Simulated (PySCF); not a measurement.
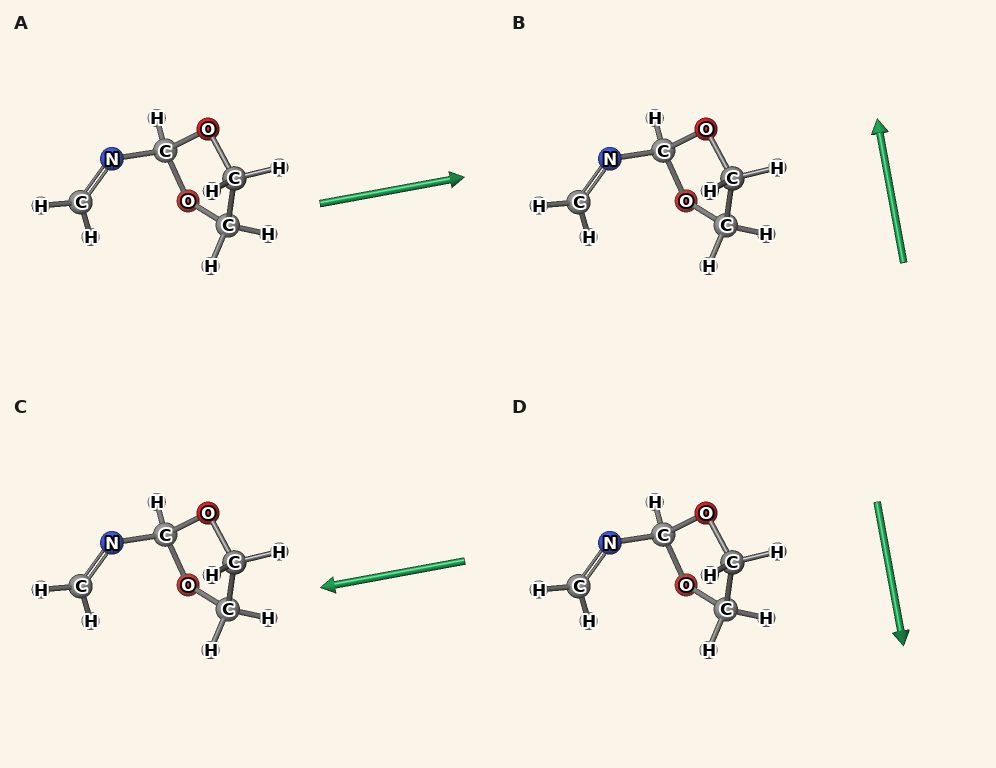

The same molecule four times, each with an arrow. Computed geometry: GFN2-xTB optimisation. No frequency run is at hand to confirm it as a minimum. Properties computed with PBE0/pcSseg-1, gas phase (PySCF 2.14.0).

Question: Which arrow points along the dipole moment, from the negative to the positive end?

Answer: D. The dipole moment is 2.49 D.

Timing: the PBE0/pcSseg-1 NMR shielding run behind this (14 atoms in its input) needed 28 s on one thread of Arm Neoverse N1, with a peak memory of 0.71 GiB. The host was shared with other jobs.
